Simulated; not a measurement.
Single-point calculation of CClF₂NSn

- system: CClF₂NSn
- method: RKS revPBE-d3bj/def2-TZVPD

The geometry comes from this level: PBE0-D4/def2-TZVP.

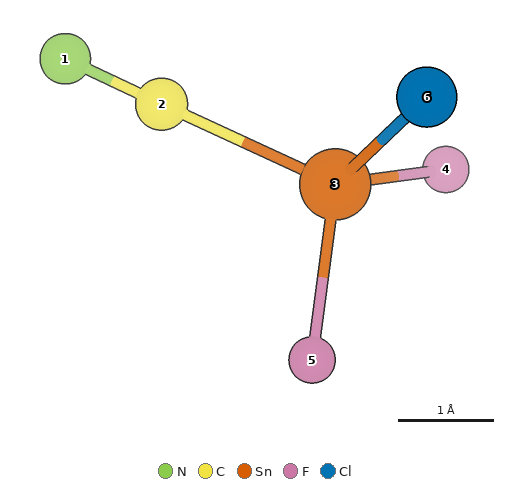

Figure 1. The structure as given in the input (ball-and-stick view, seen at a tilt; atoms are numbered from 1 in the order of the input). Sticks mark near contacts.

### Input file
```yaml
crystal:
  periodic: [true, true, true]
  atoms:
    - {symbol: N, position_ang: [1.602131, -1.781295, 1.254452]}
    - {symbol: C, position_ang: [0.923243, -1.038476, 0.696047]}
    - {symbol: Sn, position_ang: [-0.301902, 0.322337, -0.280698]}
    - {symbol: F, position_ang: [-1.713617, -0.617065, -1.102252]}
    - {symbol: F, position_ang: [0.675999, 1.115646, -1.682385]}
    - {symbol: Cl, position_ang: [-1.143754, 1.934752, 1.068636]}
basis:
  gaussian: {orbitals: def2-TZVPD}
hamiltonian: {xc: {name: revPBE}, dispersion: d3bj, pseudopotentials: {relativity: none}}
output: {forces: true}
```

Machine: 4 threads of Intel Xeon @ 2.80GHz, 23 GiB of memory available, shared host.

Command:
```bash
dft run in.yaml --threads 4 --pin off --events-out ev --progress --plain --max-ram 10444MiB
```

### What the program printed
```
Error: YAML parse error: error: line 2 column 3: crystal: missing field `lattice` (a structure is typed as `lattice` and `atoms`, a molecule's as `atoms` in Å alone, or read from a run's directory, `checkpoint`)
 --> <input>:2:3
  |
1 | crystal:
2 |   periodic: [true, true, true]
  |   ^ crystal: missing field `lattice` (a structure is typed as `lattice` and `atoms`, a molecule's as `atoms` in Å alone, or read from a run's directory, `checkpoint`)
3 |   atoms:
4 |     - {symbol: N, position_ang: [1.602131, -1.781295, 1.254452]}
  |
```

### What the run reported

| quantity | value |
| --- | --- |
| outcome | refused by the program |

### Diagnosis

This input holds a deliberate fault: periodic. The program refused the input: “YAML parse error: error: line 2 column 3: crystal: missing field `lattice` (a structure is typed as `lattice` and `atoms`, a molecule's as `atoms` in Å alone, or read from a run's directory, `checkpoint`) --> <input>:2:3 | 1 | crystal: 2 | periodic: [true, true, true] | ^ crystal: missing field `lattice` (a structure …”

The run behind this (6 atoms in its input) lasted 0.05 s of wall time on 4 threads of Intel Xeon at 2.8 GHz. The machine was shared, so the time is rough. The program was a development build.
